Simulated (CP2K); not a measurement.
# C 1s spectrum of azetidine

The C K edge of one free molecule of azetidine (C₃H₇N), computed by linear-response time-dependent DFT in CP2K (PBE with 45 % exact exchange, aug-cc-pVDZ basis) at a relaxed geometry; the core level is corrected by the GW2X method. Each line is drawn as a Gaussian of 0.4 eV full width. Dashed lines mark the ionisation thresholds.

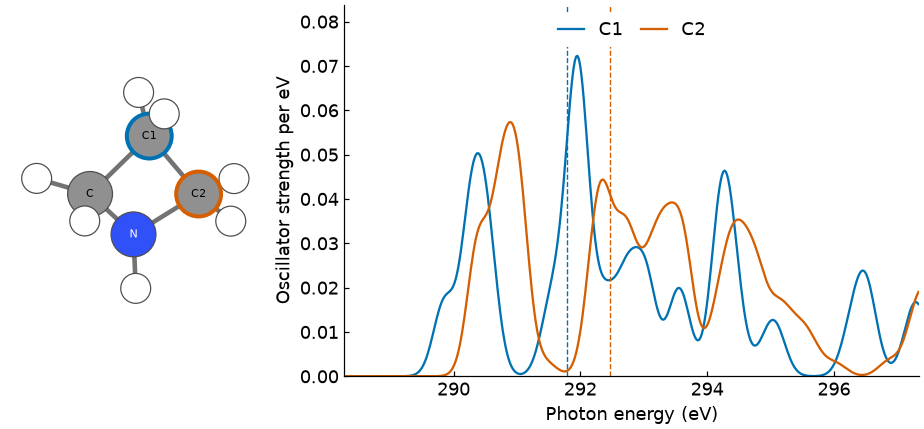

## Questions

1. Which C atom has its first maximum at the lowest photon energy?
2. How far apart are the first maxima of C1 and C2?

## Answers

1. C1 (bonded to two C and two H), at 290.4 eV.
2. 0.5 eV.

The level of C2 is the deepest: its ionisation energy, 292.5 eV, exceeds that of C1 by 0.7 eV. C2 stands for two atoms with the same bonds; the curves are for one atom. Against measured spectra such C 1s lines come out up to 2.5 eV too high, by how much varies from molecule to molecule. Vibrations aren't included. Above the threshold the continuum is cut into single lines by the finite basis, so their positions mean little.

The run (CP2K, core-level spectrum, PBEh(45%), all-electron, C3H7N, 11 atoms, basis aug-cc-pVDZ) took 22 s on 2 threads of Arm Neoverse V1, shared host.
